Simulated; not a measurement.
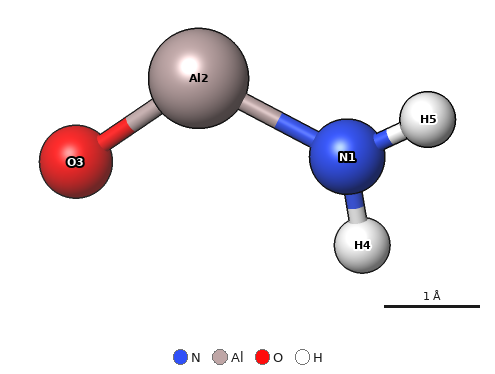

**Figure 1.** The structure as given in the input (ball-and-stick view, seen at a tilt; atoms are numbered from 1 in the order of the input). Sticks mark near contacts. Bond lengths as drawn: Al–N 1.77 Å, Al–O 1.71 Å and H–N 1.01 Å.

# Run report: AlNH2O, geometry relaxation

The run: geometry relaxation of AlNH2O. Method and program: r2SCAN/def2-SVP, RKS.

Figures and captions count atoms from 1; the log counts them from 0 in places.

### The input
```yaml
crystal:
  periodic: [false, false, false]
  atoms:
    - symbol: "N"
      position_ang: [-0.923900, 0.240200, -0.760800]
    - symbol: Al
      position_ang: [0.595200, 0.601300, 0.070700]
    - symbol: O
      position_ang: [1.194100, -0.618500, 1.101200]
    - symbol: H
      position_ang: [-1.434300, -0.623600, -0.657200]
    - symbol: H
      position_ang: [-1.394700, 0.861600, -1.396800]
basis:
  gaussian:
    orbitals: def2-SVP
hamiltonian:
  xc: {name: r2SCAN}
relax: {}
```

Command:
```bash
dft run in.yaml --threads 1 --pin off --max-ram 3480MiB --events-out events.jsonl --progress --plain --runs-dir runs
```

### What the program printed
```
The last accepted step is kept in runs//last_step.txt (removed where the run ends without a failure and the disk answers)
Functional definition: r2SCAN
  name "r2SCAN"
  parameter k0 = 0.174
  parameter k1 = 0.065
  parameter a1 = 4.9479
  exchange = r2scan_x(k0 = k0, k1 = k1, a1 = a1)
  correlation = r2scan_c
624 factors; their error is unknown
mean field evaluation 1: about -10139.4922 eV, gradient 9.1e1 eV
mean field evaluation 2: about -9950.7533 eV, gradient 1.9e2 eV
mean field evaluation 4: about -10155.6567 eV, gradient 2.4e1 eV
mean field evaluation 8: about -10158.1669 eV, gradient 1.8e0 eV
mean field evaluation 16: about -10158.1431 eV, gradient 1.3e-3 eV
mean field -10158.14309754 eV, -373.3048733977 hartree, gradient 2.7e-5 eV, S^2 0.000000; 2 other end points of the search recorded, 0 dependent functions left out
the calculation of the forces begins
reference -10158.14310666 eV, -373.3048737330 hartree; 15, 15 occupied and 41, 41 virtual orbitals, 624 factors
relax step   1: F+E_penalty+E_count = -10158.14309754 eV  Δ(F+E_penalty+E_count) = +0.000e0 eV  max|allowed force component| = 3.344e0 eV/Å  Δτ_max = 0.0000 Å  (67 SCF iters, accepted)
these checks for a lower state are left out or cut short: starts, cluster_reference, orbital_swaps, neighbouring_geometries, increment
624 factors; their error is unknown
mean field evaluation 32: about -10158.3594 eV, gradient 9.9e0 eV
mean field -10158.60031306 eV, -373.3216757584 hartree, gradient 8.4e-6 eV, S^2 0.000000; 0 other end points of the search recorded, 0 dependent functions left out
the calculation of the forces begins
reference -10158.60032238 eV, -373.3216761009 hartree; 15, 15 occupied and 41, 41 virtual orbitals, 624 factors
relax step   2: F+E_penalty+E_count = -10158.60031306 eV  Δ(F+E_penalty+E_count) = -4.572e-1 eV  max|allowed force component| = 2.761e0 eV/Å  Δτ_max = 0.1921 Å  (35 SCF iters, accepted)
these checks for a lower state are left out or cut short: starts, cluster_reference, orbital_swaps, neighbouring_geometries, increment
624 factors; their error is unknown
mean field -10158.97122390 eV, -373.3353064803 hartree, gradient 1.3e-5 eV, S^2 0.000000; 0 other end points of the search recorded, 0 dependent functions left out
the calculation of the forces begins
reference -10158.97123342 eV, -373.3353068303 hartree; 15, 15 occupied and 41, 41 virtual orbitals, 624 factors
relax step   3: F+E_penalty+E_count = -10158.97122390 eV  Δ(F+E_penalty+E_count) = -3.709e-1 eV  max|allowed force component| = 2.208e0 eV/Å  Δτ_max = 0.1947 Å  (34 SCF iters, accepted)
these checks for a lower state are left out or cut short: starts, cluster_reference, orbital_swaps, neighbouring_geometries, increment
624 factors; their error is unknown
mean field -10159.16028079 eV, -373.3422541930 hartree, gradient 1.7e-5 eV, S^2 0.000000; 0 other end points of the search recorded, 0 dependent functions left out
the calculation of the forces begins
reference -10159.16029029 eV, -373.3422545419 hartree; 15, 15 occupied and 41, 41 virtual orbitals, 624 factors
relax step   4: F+E_penalty+E_count = -10159.16028079 eV  Δ(F+E_penalty+E_count) = -1.891e-1 eV  max|allowed force component| = 5.052e-1 eV/Å  Δτ_max = 0.1393 Å  (33 SCF iters, accepted)
these checks for a lower state are left out or cut short: starts, cluster_reference, orbital_swaps, neighbouring_geometries, increment
624 factors; their error is unknown
mean field -10159.15364156 eV, -373.3420102057 hartree, gradient 1.9e-5 eV, S^2 0.000000; 0 other end points of the search recorded, 0 dependent functions left out
the calculation of the forces begins
reference -10159.15365119 eV, -373.3420105596 hartree; 15, 15 occupied and 41, 41 virtual orbitals, 624 factors
relax step   5: F+E_penalty+E_count = -10159.15364156 eV  Δ(F+E_penalty+E_count) = +6.639e-3 eV  max|allowed force component| = 1.843e0 eV/Å  Δτ_max = 0.1951 Å  (33 SCF iters, rejected (line search))
these checks for a lower state are left out or cut short: starts, cluster_reference, orbital_swaps, neighbouring_geometries, increment
624 factors; their error is unknown
mean field evaluation 64: about -10159.1340 eV, gradient 6.9e0 eV
mean field -10159.21912283 eV, -373.3444165981 hartree, gradient 1.1e-5 eV, S^2 0.000000; 0 other end points of the search recorded, 0 dependent functions left out
the calculation of the forces begins
reference -10159.21913241 eV, -373.3444169501 hartree; 15, 15 occupied and 41, 41 virtual orbitals, 624 factors
relax step   6: F+E_penalty+E_count = -10159.21912283 eV  Δ(F+E_penalty+E_count) = -5.884e-2 eV  max|allowed force component| = 3.179e-1 eV/Å  Δτ_max = 0.0975 Å  (28 SCF iters, accepted)
these checks for a lower state are left out or cut short: starts, cluster_reference, orbital_swaps, neighbouring_geometries, increment
624 factors; their error is unknown
mean field -10159.25748395 eV, -373.3458263433 hartree, gradient 1.5e-5 eV, S^2 0.000000; 0 other end points of the search recorded, 0 dependent functions left out
the calculation of the forces begins
reference -10159.25749363 eV, -373.3458266990 hartree; 15, 15 occupied and 41, 41 virtual orbitals, 624 factors
relax step   7: F+E_penalty+E_count = -10159.25748395 eV  Δ(F+E_penalty+E_count) = -3.836e-2 eV  max|allowed force component| = 4.573e-1 eV/Å  Δτ_max = 0.0974 Å  (28 SCF iters, accepted)
these checks for a lower state are left out or cut short: starts, cluster_reference, orbital_swaps, neighbouring_geometries, increment
624 factors; their error is unknown
mean field -10159.26693532 eV, -373.3461736747 hartree, gradient 7.4e-6 eV, S^2 0.000000; 0 other end points of the search recorded, 0 dependent functions left out
the calculation of the forces begins
reference -10159.26694507 eV, -373.3461740327 hartree; 15, 15 occupied and 41, 41 virtual orbitals, 624 factors
relax step   8: F+E_penalty+E_count = -10159.26693532 eV  Δ(F+E_penalty+E_count) = -9.451e-3 eV  max|allowed force component| = 1.527e-1 eV/Å  Δτ_max = 0.0461 Å  (28 SCF iters, accepted)
these checks for a lower state are left out or cut short: starts, cluster_reference, orbital_swaps, neighbouring_geometries, increment
624 factors; their error is unknown
mean field -10159.26906339 eV, -373.3462518796 hartree, gradient 1.5e-5 eV, S^2 0.000000; 0 other end points of the search recorded, 0 dependent functions left out
the calculation of the forces begins
reference -10159.26907314 eV, -373.3462522378 hartree; 15, 15 occupied and 41, 41 virtual orbitals, 624 factors
relax step   9: F+E_penalty+E_count = -10159.26906339 eV  Δ(F+E_penalty+E_count) = -2.128e-3 eV  max|allowed force component| = 4.554e-3 eV/Å  Δτ_max = 0.0232 Å  (28 SCF iters, accepted)
624 factors; their error is unknown
mean field evaluation 96: about -10138.4083 eV, gradient 9.1e1 eV
```

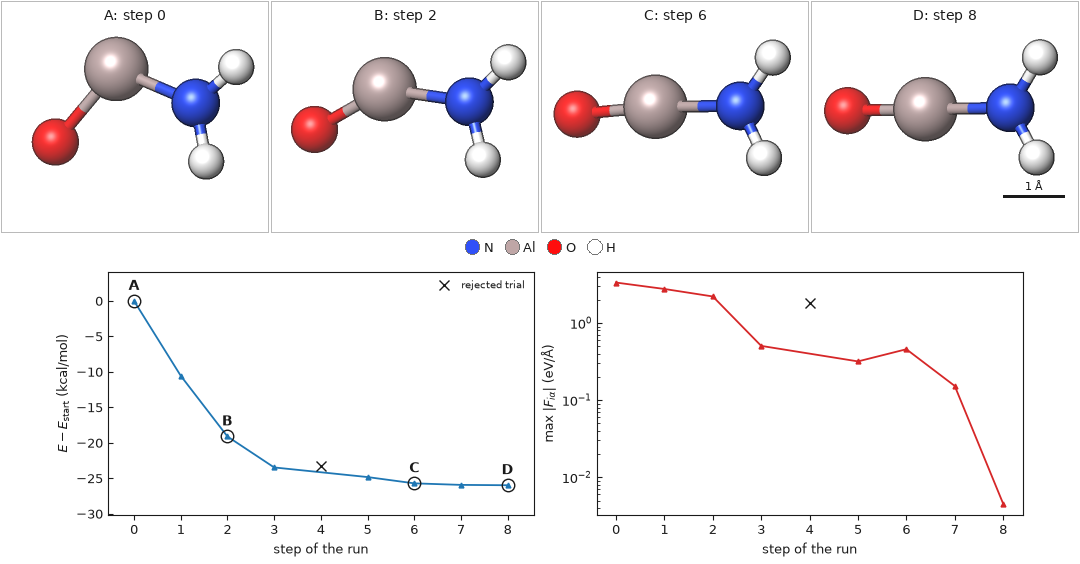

**Figure 2.** Frames of the relaxation (ball-and-stick view, seen at a tilt) above the curves, on which the letters mark them (the first geometry is step 0 here and step 1 in the log).

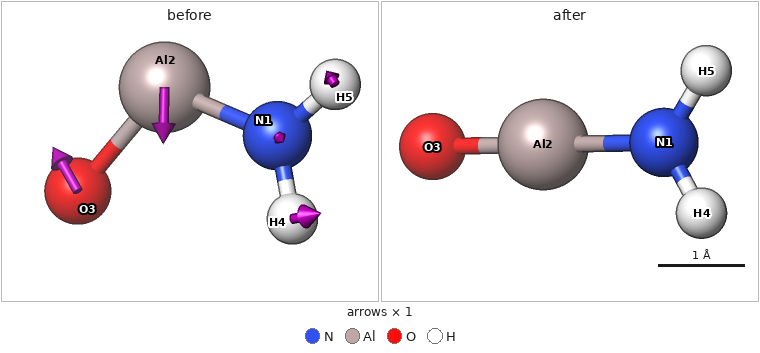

**Figure 3.** Before (left) and after (right) the relaxation, at one scale (ball-and-stick view, seen at a tilt). The pink arrows give the displacements, at true length. The energy falls by 26.0 kcal/mol in 8 geometry steps. The largest force component goes from 3.3 to 0.0046 eV/Å. The line search rejected the trial step at point 4 (counted from 0) and went back. The atom that moves furthest after the best rigid fit is Al2 (0.67 Å). Largest moves by element: Al 0.67 Å, O 0.65 Å, H 0.43 Å, N 0.13 Å. Among the contacts that change: Al2–O3 1.705 → 1.610 Å, N1–Al2 1.769 → 1.759 Å, N1–H4 1.009 → 1.015 Å. Among the angles that change: N1–Al2–O3 116.1° → 179.9°. (Atoms are counted from 1 in the order of the input.)

```
mean field -10159.26906339 eV, -373.3462518796 hartree, gradient 1.5e-5 eV, S^2 0.000000; 1 other end points of the search recorded, 0 dependent functions left out
the calculation of the forces begins
reference -10159.26907314 eV, -373.3462522378 hartree; 15, 15 occupied and 41, 41 virtual orbitals, 624 factors
Total energy: -10159.26907314 eV, -373.3462522378 hartree
Atom 0 at    -1.025816     0.180765    -0.797751 Å, force     0.004554    -0.002999     0.003948 eV/Å
Atom 1 at     0.379129    -0.013743     0.243404 Å, force    -0.002175     0.000613    -0.001879 eV/Å
Atom 2 at     1.664288    -0.193734     1.196892 Å, force    -0.002772     0.001172    -0.002302 eV/Å
Atom 3 at    -1.753574    -0.515291    -0.927310 Å, force    -0.000582     0.002094    -0.001171 eV/Å
Atom 4 at    -1.227628     1.003003    -1.358135 Å, force     0.000975    -0.000880     0.001405 eV/Å
Dipole moment:    -0.926798     0.129316    -0.687979 e Å
```

### Trajectory as extended XYZ (Å, eV, eV/Å), 9 frames, from step=1 to step=9
```
5
Properties=species:S:1:pos:R:3:forces:R:3 step=1 energy=-10158.14310
N    -0.9239    0.2402   -0.7608    0.2419   1.4193  -0.5700
Al    0.5952    0.6013    0.0707   -0.0683  -3.3444   1.6795
O     1.1941   -0.6185    1.1012    0.1351   2.1382  -1.0125
H    -1.4343   -0.6236   -0.6572    0.0715  -0.3246   0.2153
H    -1.3947    0.8616   -1.3968   -0.3802   0.1115  -0.3123
5
Properties=species:S:1:pos:R:3:forces:R:3 step=2 energy=-10158.60031
N    -0.9638    0.2510   -0.7931    0.3876   1.0468  -0.2803
Al    0.5505    0.4702    0.1084    0.2254  -2.7614   1.5755
O     1.3587   -0.5609    1.1817   -0.5306   1.9147  -1.3432
H    -1.5015   -0.6044   -0.7121    0.0401  -0.1244   0.0910
H    -1.4075    0.9050   -1.4278   -0.1225  -0.0757  -0.0430
5
Properties=species:S:1:pos:R:3:forces:R:3 step=3 energy=-10158.97122
N    -0.9778    0.2669   -0.8107    0.4590   0.3811   0.1109
Al    0.5071    0.2913    0.1716   -2.2082   0.2452  -1.6060
O     1.4444   -0.4536    1.1839    1.7218  -0.6625   1.4954
H    -1.5363   -0.5831   -0.7464   -0.0036   0.1071  -0.0577
H    -1.4011    0.9395   -1.4413    0.0310  -0.0710   0.0574
5
Properties=species:S:1:pos:R:3:forces:R:3 step=4 energy=-10159.16028
N    -0.9983    0.2699   -0.8260    0.3419  -0.1002   0.2807
Al    0.4529    0.1805    0.1924   -0.1786  -0.5052   0.1409
O     1.5612   -0.3941    1.2314   -0.1940   0.4171  -0.3452
H    -1.5889   -0.5620   -0.7925   -0.0394   0.1721  -0.1152
H    -1.3905    0.9668   -1.4482    0.0702   0.0161   0.0387
5
Properties=species:S:1:pos:R:3:forces:R:3 step=5 energy=-10159.15364 accepted=F
N    -1.0177    0.2492   -0.8283   -0.0392  -0.6237   0.2955
Al    0.3822    0.0040    0.2361    1.5489  -0.0864   1.0823
O     1.6869   -0.2652    1.2492   -1.8425   0.3580  -1.4192
H    -1.6824   -0.5333   -0.8700    0.1465   0.4063  -0.1114
H    -1.3326    1.0064   -1.4299    0.1863  -0.0543   0.1528
5
Properties=species:S:1:pos:R:3:forces:R:3 step=6 energy=-10159.21912
N    -0.9997    0.2410   -0.8120   -0.0232  -0.1061   0.0392
Al    0.4322    0.1119    0.2140   -0.0618  -0.3179   0.1226
O     1.6125   -0.3272    1.2313   -0.1625   0.2576  -0.2418
H    -1.6590   -0.5337   -0.8541    0.0690  -0.0558   0.0750
H    -1.3497    0.9690   -1.4220    0.1785   0.2222   0.0049
5
Properties=species:S:1:pos:R:3:forces:R:3 step=7 energy=-10159.25748
N    -1.0155    0.2081   -0.8056   -0.2758   0.0422  -0.2066
Al    0.3912    0.0252    0.2312    0.4573  -0.1296   0.3732
O     1.6536   -0.2444    1.2161   -0.4190   0.1392  -0.3525
H    -1.7147   -0.5303   -0.8932    0.1058   0.1612  -0.0123
H    -1.2782    1.0024   -1.3914    0.1317  -0.2130   0.1981
5
Properties=species:S:1:pos:R:3:forces:R:3 step=8 energy=-10159.26693
N    -1.0203    0.1934   -0.8012   -0.1454  -0.1527  -0.0186
Al    0.3799   -0.0166    0.2452    0.0824   0.0610   0.0238
O     1.6652   -0.2021    1.2020   -0.1016  -0.0002  -0.0680
H    -1.7415   -0.5171   -0.9179    0.0936   0.1008   0.0107
H    -1.2469    1.0035   -1.3710    0.0711  -0.0088   0.0521
5
Properties=species:S:1:pos:R:3:forces:R:3 step=9 energy=-10159.26906
N    -1.0258    0.1808   -0.7978    0.0046  -0.0030   0.0039
Al    0.3791   -0.0137    0.2434   -0.0022   0.0006  -0.0019
O     1.6643   -0.1937    1.1969   -0.0028   0.0012  -0.0023
H    -1.7536   -0.5153   -0.9273   -0.0006   0.0021  -0.0012
H    -1.2276    1.0030   -1.3581    0.0010  -0.0009   0.0014
```

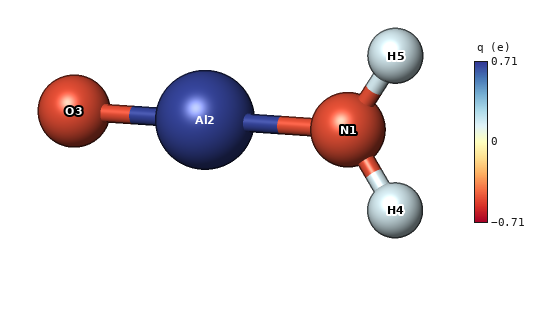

**Figure 4.** Mulliken charges, as the colour of each atom (ball-and-stick view, seen at a tilt; atoms are numbered from 1 in the order of the input). By element: N −0.49, Al +0.67, O −0.50 and H +0.16 e.

### Results in brief

```json
{"quantity": "outcome", "value": "converged"}
{"quantity": "total energy", "value": "−373.346252 hartree"}
{"quantity": "basis functions", "value": "56"}
{"quantity": "largest force", "value": "0.007 eV/Å"}
{"quantity": "SCF solution under orbital rotations", "value": "stable"}
{"quantity": "dipole moment", "value": "5.58 D"}
{"quantity": "hardware", "value": "1 thread of Arm Neoverse V1, 24 GiB of memory available, shared host"}
{"quantity": "wall time", "value": "26 s"}
{"quantity": "peak memory", "value": "0.13 GiB"}
```
